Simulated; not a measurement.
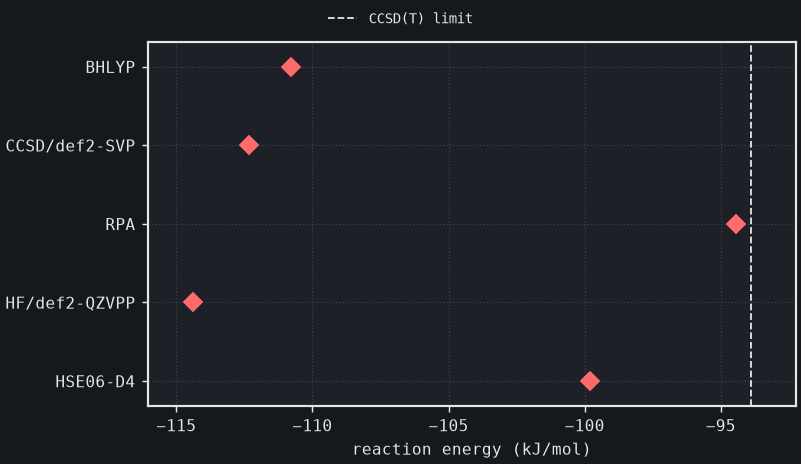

Electronic reaction energy of BSnNH₆ (N[BH][SnH3]) + CH₅N (CN) → CH₇BN₂ (CNBN) + SnH₄ ([SnH4]) (SMILES in brackets) at several levels (functionals in def2-TZVPP unless a basis is named), isolated molecules at PBE0-D4 triple-zeta geometries, minima by their frequencies, no zero-point or thermal terms. The line is frozen-core CCSD(T) at the basis limit (MP2 extrapolated from triple and quadruple zeta, plus CCSD(T) less MP2 in a smaller set). RPA holds a correlation term that converges slowly with the basis, so part of the distance to the limit is basis error. No dispersion term is added to BHLYP. The distance of CCSD/def2-SVP to the limit includes basis error. Core potentials past Kr. The limit lies 4.6 kJ/mol from CCSD(T)/def2-TZVPP, so the line itself is uncertain by a part of that.

**What do zero-point energy and temperature add?**

Zero-point change −8.7 kJ/mol; at 298.15 K and 1 bar the CCSD(T) limit plus thermal terms gives an enthalpy of reaction of −103.0 and a free energy of −93.9 kJ/mol (harmonic PBE0-D4 modes, ideal gas).

**Give the values.**

```
        level  kJ/mol  less CCSD(T) limit
        BHLYP  −110.8               −16.9
CCSD/def2-SVP  −112.3               −18.4
          RPA   −94.4                −0.5
HF/def2-QZVPP  −114.4               −20.5
     HSE06-D4   −99.8                −5.9
CCSD(T) limit   −93.9                 0.0
```

Known limits of this run: outer-core shells are correlated without core-valence functions, which makes the correlated values less sure; spin-orbit coupling is left out, and with Sn it can shift these values; one conformer of each flexible molecule.
